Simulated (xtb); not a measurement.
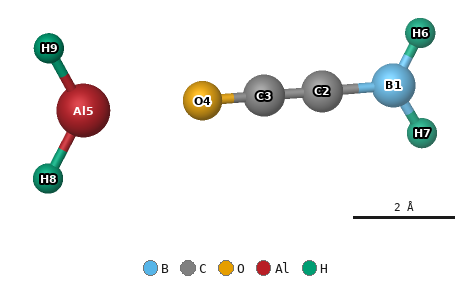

**Figure 1.** The structure (ball-and-stick view, seen at a tilt; atoms are numbered from 1 in the order of the input). Sticks mark near contacts.

# Calculation of the molecule and its ions, with input and output: C₂H₄AlBO

The run: calculation of the molecule and its ions of C₂H₄AlBO. Method and program: GFN1-xTB (xtb 6.7.1).

What the program printed
```
* xtb version 6.7.1
   ID    Z sym.   atoms
    1    5 B      1
    2    6 C      2, 3
    3    8 O      4
    4   13 Al     5
    5    1 H      6-9

           -------------------------------------------------
          |                Calculation Setup                |
           -------------------------------------------------

          program call               : xtb --norestart --vea -c 0 --gfn2 --parallel 1 -- start.xyz
          coordinate file            : start.xyz
          omp threads                :                     1

molecular fragmentation (1/2 indicates fragments):
111121122
# atoms in fragment 1/2:     6     3
 fragment masses (1/2) :       52.85       29.00
CMA distance (Bohr)    :   8.293
constraining FC (au)   :  0.0500

           -------------------------------------------------
          |                 G F N 1 - x T B                 |
           -------------------------------------------------

      * Hamiltonian:
        H0-scaling (s, p, d)           1.850000    2.250000    2.000000
        zeta-weighting                 0.000000
      * Dispersion:
        s8                             2.400000
        a1                             0.630000
        a2                             5.000000
        s9                             0.000000
      * Repulsion:
        kExp                           1.500000
        rExp                           1.000000
      * Coulomb:
        alpha                          2.000000
        third order                    atomic
        anisotropic                    false
      * Halogen bond correction:
        rad-scale                      1.300000
        damping                        0.440000

          ...................................................
          :                      SETUP                      :
          :.................................................:
          :  # basis functions                  34          :
          :  # atomic orbitals                  33          :
          :  # shells                           19          :
          :  # electrons                        24          :
          :  # halogen bonds                     0          :
          :  max. iterations                   250          :
          :  Hamiltonian                  GFN1-xTB          :
          :  restarted?                      false          :
          :  GBSA solvation                  false          :
          :  PC potential                    false          :
          :  electronic temp.          300.0000000     K    :
          :  accuracy                    1.0000000          :
          :  -> integral cutoff          0.2500000E+02      :
          :  -> integral neglect         0.1000000E-07      :
          :  -> SCF convergence          0.1000000E-05 Eh   :
          :  -> wf. convergence          0.2000000E-04 e    :
          :  Broyden damping             0.4000000          :
          :  net charge                          0          :
          :  unpaired electrons                  0          :
          ...................................................

 iter      E             dE          RMSdq      gap      omega  full diag
   1    -13.7759413 -0.137759E+02  0.908E+00    1.73       0.0  T
   2    -13.8325599 -0.566186E-01  0.509E+00    0.97       1.0  T
   3    -13.8175782  0.149816E-01  0.243E+00    0.35       1.0  T
   4    -13.8433587 -0.257805E-01  0.441E-01    0.43       1.0  T
   5    -13.8446680 -0.130933E-02  0.122E-01    0.43       1.0  T
   6    -13.8447290 -0.609488E-04  0.148E-02    0.46       2.3  T
   7    -13.8447297 -0.707411E-06  0.507E-03    0.46       6.6  T
   8    -13.8447298 -0.121529E-06  0.108E-03    0.47      31.0  T
   9    -13.8447298  0.247393E-09  0.802E-04    0.47      41.6  T
  10    -13.8447298 -0.486571E-08  0.521E-05    0.47     640.4  T
  11    -13.8447298 -0.170406E-10  0.487E-06    0.47    6841.8  T

   *** convergence criteria satisfied after 11 iterations ***

         #    Occupation            Energy/Eh            Energy/eV
      -------------------------------------------------------------
         1        2.0000           -0.7487935             -20.3757
       ...           ...                  ...                  ...
         6        2.0000           -0.5354470             -14.5703
         7        2.0000           -0.5272103             -14.3461
         8        2.0000           -0.5164175             -14.0524
         9        2.0000           -0.4356343             -11.8542
        10        2.0000           -0.4319268             -11.7533
        11        2.0000           -0.3908961             -10.6368
        12        1.9998           -0.3640420              -9.9061 (HOMO)
        13        0.0002           -0.3468557              -9.4384 (LUMO)
        14                         -0.2412487              -6.5647
        15                         -0.1987525              -5.4083
        16                         -0.1509847              -4.1085
        17                         -0.1392839              -3.7901
       ...                                ...                  ...
        33                          1.4607472              39.7490
      -------------------------------------------------------------
                  HL-Gap            0.0171863 Eh            0.4677 eV
             Fermi-level           -0.3554489 Eh           -9.6723 eV

 SCC (total)                   0 d,  0 h,  0 min,  0.006 sec
 SCC setup                      ...        0 min,  0.000 sec (  1.124%)
 Dispersion                     ...        0 min,  0.000 sec (  0.549%)
 classical contributions        ...        0 min,  0.000 sec (  0.128%)
 integral evaluation            ...        0 min,  0.001 sec ( 21.363%)
 iterations                     ...        0 min,  0.002 sec ( 39.353%)
 molecular gradient             ...        0 min,  0.002 sec ( 36.013%)
 printout                       ...        0 min,  0.000 sec (  1.285%)

         :::::::::::::::::::::::::::::::::::::::::::::::::::::
         ::                     SUMMARY                     ::
         :::::::::::::::::::::::::::::::::::::::::::::::::::::
         :: total energy             -13.659408600252 Eh    ::
         :: gradient norm              0.074680113141 Eh/a0 ::
         :: HOMO-LUMO gap              0.467662034402 eV    ::
         ::.................................................::
         :: SCC energy               -13.844729789035 Eh    ::
         :: -> electrostatic           0.066293859572 Eh    ::
         :: repulsion energy           0.187577738785 Eh    ::
         :: dispersion energy         -0.002256550002 Eh    ::
         :: halogen bond corr.         0.000000000000 Eh    ::
         :: add. restraining           0.000000000000 Eh    ::
         :: total charge               0.000000000000 e     ::
         :::::::::::::::::::::::::::::::::::::::::::::::::::::

           -------------------------------------------------
          |        vertical delta SCC EA calculation        |
           -------------------------------------------------

 iter      E             dE          RMSdq      gap      omega  full diag
   1    -14.0605984 -0.140606E+02  0.140E+00    2.87       0.0  T
   2    -14.0729958 -0.123974E-01  0.889E-01    1.08       1.0  T
   3    -14.0744237 -0.142792E-02  0.404E-01    0.46       1.0  T
   4    -14.0591164  0.153073E-01  0.869E-01    0.04       1.0  T
   5    -14.0737585 -0.146421E-01  0.292E-01    0.12       1.0  T
   6    -14.0715318  0.222671E-02  0.398E-01    0.09       1.0  T
   7    -14.0750648 -0.353304E-02  0.245E-02    0.23       1.4  T
   8    -14.0750651 -0.268463E-06  0.212E-02    0.23       1.6  T
   9    -14.0750667 -0.164902E-05  0.178E-02    0.23       1.9  T
  10    -14.0750688 -0.209241E-05  0.137E-02    0.22       2.4  T
  11    -14.0750699 -0.107021E-05  0.109E-02    0.22       3.1  T
  12    -14.0750708 -0.923277E-06  0.784E-03    0.22       4.3  T
  13    -14.0750715 -0.721265E-06  0.409E-03    0.22       8.2  T
  14    -14.0750718 -0.273567E-06  0.226E-04    0.21     147.8  T
  15    -14.0750718 -0.777630E-09  0.626E-05    0.21     532.6  T
  16    -14.0750718 -0.650715E-10  0.700E-07    0.21   47593.7  T
     SCC iter.                  ...        0 min,  0.003 sec
     gradient                   ...        0 min,  0.002 sec
------------------------------------------------------------------------
empirical EA shift (eV):    4.8455
delta SCC EA (eV):    1.4224
------------------------------------------------------------------------
           -------------------------------------------------
          |                Property Printout                |
           -------------------------------------------------

    * Orbital Energies and Occupations

         #    Occupation            Energy/Eh            Energy/eV
      -------------------------------------------------------------
         1        2.0000           -0.5825594             -15.8522
         2        2.0000           -0.4581785             -12.4677
         3        2.0000           -0.4205005             -11.4424
         4        2.0000           -0.3975463             -10.8178
         5        2.0000           -0.3727751             -10.1437
         6        2.0000           -0.3723426             -10.1320
         7        2.0000           -0.3520375              -9.5794
         8        2.0000           -0.3105034              -8.4492
         9        2.0000           -0.3095267              -8.4227
        10        2.0000           -0.2841567              -7.7323
        11        2.0000           -0.2484940              -6.7619
        12        2.0000           -0.2230358              -6.0691
        13        0.9839           -0.1167579              -3.1771 (HOMO)
        14        0.0161           -0.1089402              -2.9644 (LUMO)
        15                          0.0195689               0.5325
        16                          0.0365217               0.9938
        17                          0.0696150               1.8943
        18                          0.0781141               2.1256
        19                          0.0835549               2.2736
        20                          0.0949856               2.5847
        21                          0.1028375               2.7983
        22                          0.1134765               3.0879
        23                          0.1213688               3.3026
        24                          0.1246154               3.3910
       ...                                ...                  ...
        33                          1.6012607              43.5725
      -------------------------------------------------------------
                  HL-Gap            0.0078176 Eh            0.2127 eV
             Fermi-level           -0.1413729 Eh           -3.8470 eV

  Mulliken/CM5 charges         n(s)   n(p)   n(d)
     1      0.11845 -0.17210   0.985  1.897  0.000
     2     -0.37181 -0.29994   1.109  3.263  0.000
     3      0.30533  0.33940   1.022  2.672  0.000
     4     -0.52692 -0.56103   1.699  4.828  0.000
     5      0.15346 -0.01347   1.542  0.975  0.329
     6     -0.13021 -0.02185   1.130  0.000  0.000
     7     -0.13022 -0.02184   1.130  0.000  0.000
     8     -0.20900 -0.12453   1.209  0.000  0.000
     9     -0.20909 -0.12464   1.209  0.000  0.000

Wiberg/Mayer (AO) data.
largest (>0.10) Wiberg bond orders for each atom

 ---------------------------------------------------------------------------
     #   Z sym  total        # sym  WBO       # sym  WBO       # sym  WBO
 ---------------------------------------------------------------------------
     1   5      3.389 --     2      1.307     7      0.953     6      0.953
     2   6      3.920 --     3      2.375     1      1.307     4      0.209
     3   6      3.906 --     2      2.375     4      1.363
     4   8      2.150 --     3      1.363     5      0.484     2      0.209
     5  13      2.272 --     8      0.873     9      0.873     4      0.484
     6   1      0.994 --     1      0.953
     7   1      0.994 --     1      0.953
     8   1      0.939 --     5      0.873
     9   1      0.939 --     5      0.873
 ---------------------------------------------------------------------------

Topologies differ in total number of bonds
Writing topology from bond orders to xtbtopo.mol

 dipole moment from electron density (au)
     X       Y       Z
   0.0897  -0.0855  -0.0161  total (Debye):    0.318

           -------------------------------------------------
          | TOTAL ENERGY              -13.889750631564 Eh   |
          | GRADIENT NORM               0.153766824987 Eh/α |
          | HOMO-LUMO GAP               0.212728102035 eV   |
           -------------------------------------------------

------------------------------------------------------------------------
------------------------------------------------------------------------
 total:
 *  cpu-time:     0 d,  0 h,  0 min,  0.018 sec
 * ratio c/w:     1.000 speedup
 SCF:
 *  cpu-time:     0 d,  0 h,  0 min,  0.013 sec
 * ratio c/w:     1.000 speedup
```

Standard error
```
normal termination of xtb
```

The run was set up as follows.

Input file (start.xyz)
```
9
start
B     -2.761046     2.293543     0.616754
C     -1.630650     1.359620     0.361000
C     -0.717634     0.589791     0.161676
O      0.258697    -0.217540    -0.058024
Al     2.149085    -1.780802    -0.480233
H     -3.536720     2.044472     1.457168
H     -2.863120     3.266920    -0.025076
H      3.099458    -1.479198    -1.641262
H      2.309793    -2.996697     0.435284
```

Command:
```bash
xtb --norestart --vea -c 0 --gfn2 --parallel 1 -- start.xyz > xtb.out 2> xtb.err
```

Results in brief

| quantity | value |
| --- | --- |
| outcome | converged |
| electrons treated | 24 |
| total energy | −13.659409 hartree |
| dispersion energy | −0.002257 hartree |
| basis functions | 34 |
| hardware | 1 thread of Arm Neoverse V1, 24 GiB of memory available, shared host |
| peak memory | 0.073 GiB |
